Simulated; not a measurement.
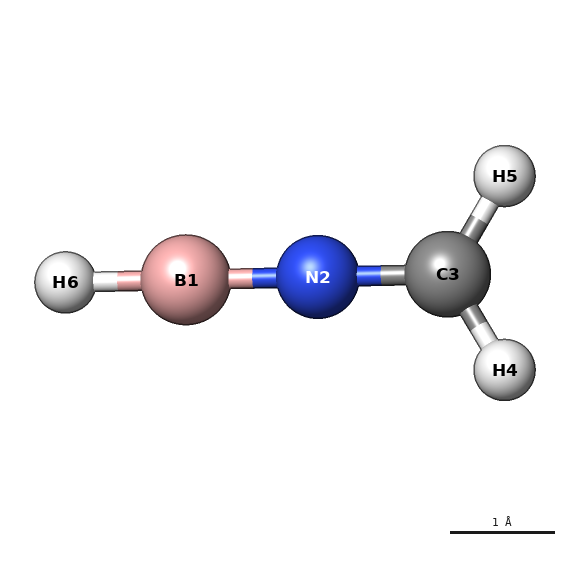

The view is orthographic, and the bar gives the scale. The species has charge +1 and is a spin singlet. Computed geometry: PBE0-D4/def2-TZVP optimisation. No frequency run is at hand to confirm it as a minimum.

Give an XYZ file in the frame of the picture: x to the right, y up, z towards the viewer, origin at the mean of the atomic positions.

```xyz
6
CH3BN
B   -1.46  -0.03  -0.21
N   -0.19   0.00  -0.03
C    1.06   0.02   0.15
H    1.61  -0.90   0.37
H    1.61   0.97   0.09
H   -2.62  -0.06  -0.37
```

Run time: the PBE0-D4/def2-TZVP run behind this (6 atoms in its input) took 7 s (wall time) on 2 threads of Arm Neoverse V2. The host was shared with other jobs. The program was a development build.
